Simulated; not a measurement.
**CH7NSi: molecular dynamics (part 1 of 2)**

The run: molecular dynamics of CH7NSi. Method and program: RKS PBE0-D4/6-31G.

It belongs to a series of runs on one base structure; here: dynamics from the start.

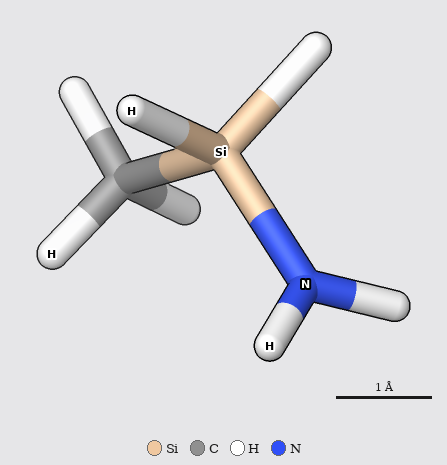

**Figure 1.** The structure as given in the input (stick view, seen at a tilt). Bond lengths as drawn: C–H 1.09 to 1.10 Å, C–Si 1.91 Å, H–N 1.01 Å, H–Si 1.51 Å and N–Si 1.76 Å.

### The input
```yaml
crystal:
  periodic: [false, false, false]
  atoms:
    - { symbol: Si, position_ang: [-0.135064, -0.01774, 0.020636] }
    - { symbol: C, position_ang: [0.088949, -0.011589, 1.912978] }
    - { symbol: H, position_ang: [-0.872525, -0.140616, 2.420476] }
    - { symbol: H, position_ang: [0.754055, -0.82162, 2.229108] }
    - { symbol: H, position_ang: [0.525052, 0.940051, 2.237414] }
    - { symbol: H, position_ang: [1.216379, 0.172503, -0.621624] }
    - { symbol: H, position_ang: [-1.039609, 1.13017, -0.354405] }
    - { symbol: "N", position_ang: [-0.830303, -1.488476, -0.662875] }
    - { symbol: H, position_ang: [-1.821953, -1.632251, -0.754871] }
    - { symbol: H, position_ang: [-0.267181, -2.259933, -0.979137] }
basis:
  gaussian: { orbitals: "6-31G" }
hamiltonian:
  xc: pbe0
  dispersion: d4
md:
  timestep: 0.25
  n_steps: 150
  ensemble: nve_milne
  temperature: 1000.0
  initial_velocities: maxwell_boltzmann
  seed: 110803
```

Machine: 1 thread of Intel Xeon @ 2.50GHz (Skylake/Cascade Lake), 32 GiB of memory available, shared host.

Launched with:
```bash
dft run input.yaml --threads 1 --pin off --max-ram 2048MiB --backend cpu --events-out ev --progress --plain --runs-dir out
```

### What the program printed
```
Engine: dft, x86_64-unknown-linux-gnu
Functional definition: PBE0
  parameter a = 0.25
  parameter kappa = 0.804
  parameter beta = 0.06672455060314922
  exchange = (1 - a)*pbe_x(kappa = kappa, mu = beta*pi^2/3) + a*exact_x
  correlation = pbe_c(beta = beta)
664 factors; integrals over basis functions are off by at most 1.7e-4 eV
mean field evaluation 1: about -10503.5985 eV, gradient 5.8e1 eV
mean field evaluation 2: about -10498.2364 eV, gradient 7.3e1 eV
mean field evaluation 4: about -10510.8106 eV, gradient 3.0e0 eV
mean field evaluation 8: about -10510.8289 eV, gradient 1.8e-2 eV
mean field -10510.82887489 eV, -386.2658366566 hartree, gradient 1.8e-5 eV, S^2 0.000000; 0 other end points of the search recorded, 0 dependent functions left out
the calculation of the forces begins
reference -10510.82889624 eV, -386.2658374412 hartree; 17, 17 occupied and 28, 28 virtual orbitals, 664 factors
md step     0: t =     0.00 fs  T =  1000.0 K  F+E_penalty+E_count = -10510.95605099 eV  E_kin = 1.034080 eV  conserved = -10509.92197100 eV  (22 SCF iters)
these checks for a lower state are left out or cut short: starts, cluster_reference, orbital_swaps, neighbouring_geometries, increment
664 factors; integrals over basis functions are off by at most 1.7e-4 eV
mean field evaluation 16: about -10510.8258 eV, gradient 1.7e-3 eV
mean field -10510.82169565 eV, -386.2655728241 hartree, gradient 3.4e-5 eV, S^2 0.000000; 0 other end points of the search recorded, 0 dependent functions left out
the calculation of the forces begins
reference -10510.82171710 eV, -386.2655736125 hartree; 17, 17 occupied and 28, 28 virtual orbitals, 664 factors
md step     1: t =     0.25 fs  T =   993.0 K  F+E_penalty+E_count = -10510.94882154 eV  E_kin = 1.026862 eV  conserved = -10509.92195918 eV  (23 SCF iters)
[... from here on the SCF iterations and repeated set-up lines of each step are left out, up to the last step ...]
md step     2: t =     0.50 fs  T =   972.8 K  F+E_penalty+E_count = -10510.92794400 eV  E_kin = 1.005986 eV  conserved = -10509.92195821 eV  (22 SCF iters)
md step     3: t =     0.75 fs  T =   940.6 K  F+E_penalty+E_count = -10510.89460656 eV  E_kin = 0.972634 eV  conserved = -10509.92197207 eV  (22 SCF iters)
md step     4: t =     1.00 fs  T =   898.2 K  F+E_penalty+E_count = -10510.85077019 eV  E_kin = 0.928809 eV  conserved = -10509.92196102 eV  (22 SCF iters)
md step     5: t =     1.25 fs  T =   848.1 K  F+E_penalty+E_count = -10510.79899576 eV  E_kin = 0.877037 eV  conserved = -10509.92195886 eV  (22 SCF iters)
md step     6: t =     1.50 fs  T =   793.3 K  F+E_penalty+E_count = -10510.74226226 eV  E_kin = 0.820291 eV  conserved = -10509.92197141 eV  (22 SCF iters)
md step     7: t =     1.75 fs  T =   736.7 K  F+E_penalty+E_count = -10510.68377475 eV  E_kin = 0.761812 eV  conserved = -10509.92196310 eV  (22 SCF iters)
md step     8: t =     2.00 fs  T =   681.6 K  F+E_penalty+E_count = -10510.62678483 eV  E_kin = 0.704823 eV  conserved = -10509.92196212 eV  (23 SCF iters)
md step     9: t =     2.25 fs  T =   630.9 K  F+E_penalty+E_count = -10510.57439527 eV  E_kin = 0.652426 eV  conserved = -10509.92196970 eV  (23 SCF iters)
md step    10: t =     2.50 fs  T =   587.4 K  F+E_penalty+E_count = -10510.52935977 eV  E_kin = 0.607394 eV  conserved = -10509.92196568 eV  (23 SCF iters)
md step    11: t =     2.75 fs  T =   553.1 K  F+E_penalty+E_count = -10510.49390057 eV  E_kin = 0.571935 eV  conserved = -10509.92196533 eV  (23 SCF iters)
md step    12: t =     3.00 fs  T =   529.5 K  F+E_penalty+E_count = -10510.46953161 eV  E_kin = 0.547565 eV  conserved = -10509.92196702 eV  (22 SCF iters)
md step    13: t =     3.25 fs  T =   517.3 K  F+E_penalty+E_count = -10510.45691321 eV  E_kin = 0.534945 eV  conserved = -10509.92196777 eV  (22 SCF iters)
md step    14: t =     3.50 fs  T =   516.2 K  F+E_penalty+E_count = -10510.45578108 eV  E_kin = 0.533813 eV  conserved = -10509.92196814 eV  (22 SCF iters)
md step    15: t =     3.75 fs  T =   525.1 K  F+E_penalty+E_count = -10510.46493412 eV  E_kin = 0.542970 eV  conserved = -10509.92196365 eV  (22 SCF iters)
md step    16: t =     4.00 fs  T =   541.9 K  F+E_penalty+E_count = -10510.48230657 eV  E_kin = 0.560338 eV  conserved = -10509.92196879 eV  (22 SCF iters)
md step    17: t =     4.25 fs  T =   564.0 K  F+E_penalty+E_count = -10510.50514514 eV  E_kin = 0.583176 eV  conserved = -10509.92196963 eV  (22 SCF iters)
md step    18: t =     4.50 fs  T =   588.2 K  F+E_penalty+E_count = -10510.53025298 eV  E_kin = 0.608293 eV  conserved = -10509.92196002 eV  (22 SCF iters)
md step    19: t =     4.75 fs  T =   611.5 K  F+E_penalty+E_count = -10510.55429748 eV  E_kin = 0.632329 eV  conserved = -10509.92196863 eV  (23 SCF iters)
md step    20: t =     5.00 fs  T =   630.7 K  F+E_penalty+E_count = -10510.57416538 eV  E_kin = 0.652196 eV  conserved = -10509.92196960 eV  (22 SCF iters)
md step    21: t =     5.25 fs  T =   643.4 K  F+E_penalty+E_count = -10510.58730811 eV  E_kin = 0.665351 eV  conserved = -10509.92195711 eV  (22 SCF iters)
md step    22: t =     5.50 fs  T =   648.0 K  F+E_penalty+E_count = -10510.59204444 eV  E_kin = 0.670077 eV  conserved = -10509.92196778 eV  (22 SCF iters)
md step    23: t =     5.75 fs  T =   643.9 K  F+E_penalty+E_count = -10510.58777844 eV  E_kin = 0.665809 eV  conserved = -10509.92196954 eV  (22 SCF iters)
md step    24: t =     6.00 fs  T =   631.6 K  F+E_penalty+E_count = -10510.57507222 eV  E_kin = 0.653115 eV  conserved = -10509.92195712 eV  (23 SCF iters)
md step    25: t =     6.25 fs  T =   612.7 K  F+E_penalty+E_count = -10510.55555139 eV  E_kin = 0.633584 eV  conserved = -10509.92196761 eV  (23 SCF iters)
md step    26: t =     6.50 fs  T =   589.6 K  F+E_penalty+E_count = -10510.53162182 eV  E_kin = 0.609652 eV  conserved = -10509.92196962 eV  (23 SCF iters)
md step    27: t =     6.75 fs  T =   564.8 K  F+E_penalty+E_count = -10510.50604029 eV  E_kin = 0.584080 eV  conserved = -10509.92195990 eV  (23 SCF iters)
md step    28: t =     7.00 fs  T =   541.0 K  F+E_penalty+E_count = -10510.48141459 eV  E_kin = 0.559447 eV  conserved = -10509.92196724 eV  (23 SCF iters)
md step    29: t =     7.25 fs  T =   520.0 K  F+E_penalty+E_count = -10510.45972437 eV  E_kin = 0.537756 eV  conserved = -10509.92196824 eV  (23 SCF iters)
md step    30: t =     7.50 fs  T =   502.9 K  F+E_penalty+E_count = -10510.44199482 eV  E_kin = 0.520033 eV  conserved = -10509.92196144 eV  (23 SCF iters)
md step    31: t =     7.75 fs  T =   489.5 K  F+E_penalty+E_count = -10510.42819416 eV  E_kin = 0.506231 eV  conserved = -10509.92196329 eV  (23 SCF iters)
md step    32: t =     8.00 fs  T =   479.1 K  F+E_penalty+E_count = -10510.41734978 eV  E_kin = 0.495387 eV  conserved = -10509.92196266 eV  (23 SCF iters)
md step    33: t =     8.25 fs  T =   469.9 K  F+E_penalty+E_count = -10510.40786898 eV  E_kin = 0.485909 eV  conserved = -10509.92195986 eV  (23 SCF iters)
md step    34: t =     8.50 fs  T =   460.3 K  F+E_penalty+E_count = -10510.39794682 eV  E_kin = 0.475989 eV  conserved = -10509.92195778 eV  (23 SCF iters)
md step    35: t =     8.75 fs  T =   448.7 K  F+E_penalty+E_count = -10510.38595528 eV  E_kin = 0.463997 eV  conserved = -10509.92195792 eV  (23 SCF iters)
md step    36: t =     9.00 fs  T =   434.0 K  F+E_penalty+E_count = -10510.37075114 eV  E_kin = 0.448791 eV  conserved = -10509.92195998 eV  (23 SCF iters)
md step    37: t =     9.25 fs  T =   415.7 K  F+E_penalty+E_count = -10510.35184635 eV  E_kin = 0.429889 eV  conserved = -10509.92195732 eV  (23 SCF iters)
md step    38: t =     9.50 fs  T =   394.1 K  F+E_penalty+E_count = -10510.32944116 eV  E_kin = 0.407482 eV  conserved = -10509.92195954 eV  (23 SCF iters)
md step    39: t =     9.75 fs  T =   369.8 K  F+E_penalty+E_count = -10510.30435624 eV  E_kin = 0.382392 eV  conserved = -10509.92196461 eV  (23 SCF iters)
md step    40: t =    10.00 fs  T =   344.2 K  F+E_penalty+E_count = -10510.27789322 eV  E_kin = 0.355931 eV  conserved = -10509.92196199 eV  (23 SCF iters)
md step    41: t =    10.25 fs  T =   318.8 K  F+E_penalty+E_count = -10510.25166647 eV  E_kin = 0.329702 eV  conserved = -10509.92196414 eV  (23 SCF iters)
md step    42: t =    10.50 fs  T =   295.4 K  F+E_penalty+E_count = -10510.22743147 eV  E_kin = 0.305463 eV  conserved = -10509.92196824 eV  (23 SCF iters)
md step    43: t =    10.75 fs  T =   275.6 K  F+E_penalty+E_count = -10510.20692908 eV  E_kin = 0.284963 eV  conserved = -10509.92196591 eV  (23 SCF iters)
md step    44: t =    11.00 fs  T =   260.9 K  F+E_penalty+E_count = -10510.19176061 eV  E_kin = 0.269794 eV  conserved = -10509.92196686 eV  (23 SCF iters)
md step    45: t =    11.25 fs  T =   252.7 K  F+E_penalty+E_count = -10510.18328375 eV  E_kin = 0.261316 eV  conserved = -10509.92196823 eV  (24 SCF iters)
md step    46: t =    11.50 fs  T =   252.0 K  F+E_penalty+E_count = -10510.18253473 eV  E_kin = 0.260567 eV  conserved = -10509.92196772 eV  (21 SCF iters)
md step    47: t =    11.75 fs  T =   259.4 K  F+E_penalty+E_count = -10510.19017875 eV  E_kin = 0.268211 eV  conserved = -10509.92196760 eV  (20 SCF iters)
md step    48: t =    12.00 fs  T =   275.1 K  F+E_penalty+E_count = -10510.20647051 eV  E_kin = 0.284505 eV  conserved = -10509.92196583 eV  (21 SCF iters)
md step    49: t =    12.25 fs  T =   299.1 K  F+E_penalty+E_count = -10510.23122980 eV  E_kin = 0.309262 eV  conserved = -10509.92196767 eV  (21 SCF iters)
md step    50: t =    12.50 fs  T =   330.6 K  F+E_penalty+E_count = -10510.26384190 eV  E_kin = 0.341876 eV  conserved = -10509.92196632 eV  (23 SCF iters)
md step    51: t =    12.75 fs  T =   368.7 K  F+E_penalty+E_count = -10510.30326409 eV  E_kin = 0.381303 eV  conserved = -10509.92196101 eV  (23 SCF iters)
md step    52: t =    13.00 fs  T =   412.0 K  F+E_penalty+E_count = -10510.34805308 eV  E_kin = 0.426088 eV  conserved = -10509.92196501 eV  (23 SCF iters)
md step    53: t =    13.25 fs  T =   458.8 K  F+E_penalty+E_count = -10510.39642678 eV  E_kin = 0.474464 eV  conserved = -10509.92196268 eV  (23 SCF iters)
md step    54: t =    13.50 fs  T =   507.1 K  F+E_penalty+E_count = -10510.44634436 eV  E_kin = 0.524390 eV  conserved = -10509.92195474 eV  (23 SCF iters)
md step    55: t =    13.75 fs  T =   554.8 K  F+E_penalty+E_count = -10510.49562530 eV  E_kin = 0.573664 eV  conserved = -10509.92196158 eV  (23 SCF iters)
md step    56: t =    14.00 fs  T =   599.7 K  F+E_penalty+E_count = -10510.54210778 eV  E_kin = 0.620148 eV  conserved = -10509.92195994 eV  (23 SCF iters)
md step    57: t =    14.25 fs  T =   640.1 K  F+E_penalty+E_count = -10510.58382961 eV  E_kin = 0.661877 eV  conserved = -10509.92195211 eV  (23 SCF iters)
md step    58: t =    14.50 fs  T =   674.3 K  F+E_penalty+E_count = -10510.61923028 eV  E_kin = 0.697269 eV  conserved = -10509.92196154 eV  (22 SCF iters)
md step    59: t =    14.75 fs  T =   701.5 K  F+E_penalty+E_count = -10510.64733922 eV  E_kin = 0.725379 eV  conserved = -10509.92196071 eV  (22 SCF iters)
md step    60: t =    15.00 fs  T =   721.4 K  F+E_penalty+E_count = -10510.66791414 eV  E_kin = 0.745960 eV  conserved = -10509.92195453 eV  (22 SCF iters)
md step    61: t =    15.25 fs  T =   734.5 K  F+E_penalty+E_count = -10510.68149130 eV  E_kin = 0.759527 eV  conserved = -10509.92196444 eV  (23 SCF iters)
md step    62: t =    15.50 fs  T =   742.1 K  F+E_penalty+E_count = -10510.68930415 eV  E_kin = 0.767340 eV  conserved = -10509.92196435 eV  (22 SCF iters)
md step    63: t =    15.75 fs  T =   745.7 K  F+E_penalty+E_count = -10510.69306495 eV  E_kin = 0.771105 eV  conserved = -10509.92196029 eV  (22 SCF iters)
md step    64: t =    16.00 fs  T =   747.2 K  F+E_penalty+E_count = -10510.69463015 eV  E_kin = 0.772663 eV  conserved = -10509.92196745 eV  (22 SCF iters)
md step    65: t =    16.25 fs  T =   748.1 K  F+E_penalty+E_count = -10510.69559948 eV  E_kin = 0.773633 eV  conserved = -10509.92196697 eV  (22 SCF iters)
md step    66: t =    16.50 fs  T =   749.5 K  F+E_penalty+E_count = -10510.69696328 eV  E_kin = 0.774998 eV  conserved = -10509.92196531 eV  (22 SCF iters)
md step    67: t =    16.75 fs  T =   751.3 K  F+E_penalty+E_count = -10510.69888390 eV  E_kin = 0.776916 eV  conserved = -10509.92196785 eV  (22 SCF iters)
md step    68: t =    17.00 fs  T =   753.0 K  F+E_penalty+E_count = -10510.70067235 eV  E_kin = 0.778705 eV  conserved = -10509.92196691 eV  (22 SCF iters)
md step    69: t =    17.25 fs  T =   753.3 K  F+E_penalty+E_count = -10510.70098922 eV  E_kin = 0.779022 eV  conserved = -10509.92196726 eV  (22 SCF iters)
md step    70: t =    17.50 fs  T =   750.7 K  F+E_penalty+E_count = -10510.69820372 eV  E_kin = 0.776238 eV  conserved = -10509.92196566 eV  (22 SCF iters)
md step    71: t =    17.75 fs  T =   743.5 K  F+E_penalty+E_count = -10510.69081349 eV  E_kin = 0.768848 eV  conserved = -10509.92196533 eV  (22 SCF iters)
md step    72: t =    18.00 fs  T =   731.0 K  F+E_penalty+E_count = -10510.67782957 eV  E_kin = 0.755862 eV  conserved = -10509.92196721 eV  (22 SCF iters)
md step    73: t =    18.25 fs  T =   712.8 K  F+E_penalty+E_count = -10510.65903377 eV  E_kin = 0.737069 eV  conserved = -10509.92196431 eV  (22 SCF iters)
md step    74: t =    18.50 fs  T =   689.6 K  F+E_penalty+E_count = -10510.63506369 eV  E_kin = 0.713099 eV  conserved = -10509.92196487 eV  (22 SCF iters)
md step    75: t =    18.75 fs  T =   662.8 K  F+E_penalty+E_count = -10510.60733776 eV  E_kin = 0.685370 eV  conserved = -10509.92196728 eV  (22 SCF iters)
md step    76: t =    19.00 fs  T =   634.3 K  F+E_penalty+E_count = -10510.57784347 eV  E_kin = 0.655878 eV  conserved = -10509.92196498 eV  (22 SCF iters)
md step    77: t =    19.25 fs  T =   606.2 K  F+E_penalty+E_count = -10510.54885604 eV  E_kin = 0.626890 eV  conserved = -10509.92196613 eV  (22 SCF iters)
md step    78: t =    19.50 fs  T =   580.9 K  F+E_penalty+E_count = -10510.52263670 eV  E_kin = 0.600670 eV  conserved = -10509.92196680 eV  (22 SCF iters)
md step    79: t =    19.75 fs  T =   560.1 K  F+E_penalty+E_count = -10510.50115894 eV  E_kin = 0.579193 eV  conserved = -10509.92196639 eV  (22 SCF iters)
md step    80: t =    20.00 fs  T =   545.4 K  F+E_penalty+E_count = -10510.48591069 eV  E_kin = 0.563943 eV  conserved = -10509.92196721 eV  (22 SCF iters)
md step    81: t =    20.25 fs  T =   537.5 K  F+E_penalty+E_count = -10510.47777093 eV  E_kin = 0.555806 eV  conserved = -10509.92196452 eV  (22 SCF iters)
md step    82: t =    20.50 fs  T =   536.7 K  F+E_penalty+E_count = -10510.47696892 eV  E_kin = 0.555002 eV  conserved = -10509.92196687 eV  (23 SCF iters)
md step    83: t =    20.75 fs  T =   542.7 K  F+E_penalty+E_count = -10510.48312623 eV  E_kin = 0.561159 eV  conserved = -10509.92196707 eV  (22 SCF iters)
md step    84: t =    21.00 fs  T =   554.5 K  F+E_penalty+E_count = -10510.49533580 eV  E_kin = 0.573375 eV  conserved = -10509.92196068 eV  (22 SCF iters)
md step    85: t =    21.25 fs  T =   570.9 K  F+E_penalty+E_count = -10510.51227176 eV  E_kin = 0.590305 eV  conserved = -10509.92196689 eV  (22 SCF iters)
md step    86: t =    21.50 fs  T =   590.2 K  F+E_penalty+E_count = -10510.53231436 eV  E_kin = 0.610348 eV  conserved = -10509.92196655 eV  (22 SCF iters)
md step    87: t =    21.75 fs  T =   610.9 K  F+E_penalty+E_count = -10510.55365547 eV  E_kin = 0.631698 eV  conserved = -10509.92195711 eV  (22 SCF iters)
md step    88: t =    22.00 fs  T =   630.9 K  F+E_penalty+E_count = -10510.57439116 eV  E_kin = 0.652424 eV  conserved = -10509.92196696 eV  (22 SCF iters)
md step    89: t =    22.25 fs  T =   648.5 K  F+E_penalty+E_count = -10510.59260980 eV  E_kin = 0.670644 eV  conserved = -10509.92196606 eV  (22 SCF iters)
md step    90: t =    22.50 fs  T =   661.9 K  F+E_penalty+E_count = -10510.60646035 eV  E_kin = 0.684506 eV  conserved = -10509.92195409 eV  (22 SCF iters)
md step    91: t =    22.75 fs  T =   669.4 K  F+E_penalty+E_count = -10510.61423051 eV  E_kin = 0.692264 eV  conserved = -10509.92196688 eV  (22 SCF iters)
md step    92: t =    23.00 fs  T =   669.7 K  F+E_penalty+E_count = -10510.61444408 eV  E_kin = 0.692479 eV  conserved = -10509.92196524 eV  (22 SCF iters)
md step    93: t =    23.25 fs  T =   661.5 K  F+E_penalty+E_count = -10510.60597290 eV  E_kin = 0.684021 eV  conserved = -10509.92195160 eV  (22 SCF iters)
md step    94: t =    23.50 fs  T =   644.3 K  F+E_penalty+E_count = -10510.58817413 eV  E_kin = 0.666208 eV  conserved = -10509.92196573 eV  (22 SCF iters)
md step    95: t =    23.75 fs  T =   618.0 K  F+E_penalty+E_count = -10510.56103699 eV  E_kin = 0.639074 eV  conserved = -10509.92196347 eV  (22 SCF iters)
md step    96: t =    24.00 fs  T =   583.5 K  F+E_penalty+E_count = -10510.52530952 eV  E_kin = 0.603360 eV  conserved = -10509.92194984 eV  (22 SCF iters)
md step    97: t =    24.25 fs  T =   542.1 K  F+E_penalty+E_count = -10510.48257049 eV  E_kin = 0.560607 eV  conserved = -10509.92196349 eV  (22 SCF iters)
md step    98: t =    24.50 fs  T =   496.3 K  F+E_penalty+E_count = -10510.43520195 eV  E_kin = 0.513240 eV  conserved = -10509.92196218 eV  (22 SCF iters)
md step    99: t =    24.75 fs  T =   449.0 K  F+E_penalty+E_count = -10510.38622243 eV  E_kin = 0.464271 eV  conserved = -10509.92195124 eV  (22 SCF iters)
md step   100: t =    25.00 fs  T =   403.3 K  F+E_penalty+E_count = -10510.33898439 eV  E_kin = 0.417020 eV  conserved = -10509.92196455 eV  (22 SCF iters)
md step   101: t =    25.25 fs  T =   362.4 K  F+E_penalty+E_count = -10510.29674493 eV  E_kin = 0.374780 eV  conserved = -10509.92196517 eV  (22 SCF iters)
md step   102: t =    25.50 fs  T =   329.0 K  F+E_penalty+E_count = -10510.26220593 eV  E_kin = 0.340248 eV  conserved = -10509.92195789 eV  (23 SCF iters)
md step   103: t =    25.75 fs  T =   304.8 K  F+E_penalty+E_count = -10510.23711633 eV  E_kin = 0.315148 eV  conserved = -10509.92196800 eV  (23 SCF iters)
md step   104: t =    26.00 fs  T =   290.2 K  F+E_penalty+E_count = -10510.22202353 eV  E_kin = 0.300054 eV  conserved = -10509.92196922 eV  (22 SCF iters)
md step   105: t =    26.25 fs  T =   284.6 K  F+E_penalty+E_count = -10510.21626330 eV  E_kin = 0.294299 eV  conserved = -10509.92196443 eV  (23 SCF iters)
md step   106: t =    26.50 fs  T =   286.4 K  F+E_penalty+E_count = -10510.21816827 eV  E_kin = 0.296199 eV  conserved = -10509.92196897 eV  (23 SCF iters)
md step   107: t =    26.75 fs  T =   293.5 K  F+E_penalty+E_count = -10510.22543450 eV  E_kin = 0.303465 eV  conserved = -10509.92196983 eV  (23 SCF iters)
md step   108: t =    27.00 fs  T =   303.3 K  F+E_penalty+E_count = -10510.23556967 eV  E_kin = 0.313603 eV  conserved = -10509.92196670 eV  (23 SCF iters)
md step   109: t =    27.25 fs  T =   313.7 K  F+E_penalty+E_count = -10510.24630809 eV  E_kin = 0.324341 eV  conserved = -10509.92196707 eV  (22 SCF iters)
md step   110: t =    27.50 fs  T =   322.9 K  F+E_penalty+E_count = -10510.25591786 eV  E_kin = 0.333949 eV  conserved = -10509.92196838 eV  (22 SCF iters)
md step   111: t =    27.75 fs  T =   330.2 K  F+E_penalty+E_count = -10510.26337893 eV  E_kin = 0.341412 eV  conserved = -10509.92196729 eV  (23 SCF iters)
md step   112: t =    28.00 fs  T =   335.0 K  F+E_penalty+E_count = -10510.26842132 eV  E_kin = 0.346455 eV  conserved = -10509.92196590 eV  (22 SCF iters)
md step   113: t =    28.25 fs  T =   338.0 K  F+E_penalty+E_count = -10510.27144926 eV  E_kin = 0.349482 eV  conserved = -10509.92196728 eV  (23 SCF iters)
md step   114: t =    28.50 fs  T =   339.8 K  F+E_penalty+E_count = -10510.27339800 eV  E_kin = 0.351431 eV  conserved = -10509.92196716 eV  (22 SCF iters)
```

The PBE0-D4/6-31G dynamics run behind this (10 atoms in its input) took 5.1 min of wall time on one thread of Intel Xeon Platinum 8259CL (Skylake/Cascade Lake). The machine was shared, so the time is rough. The program was a development build.
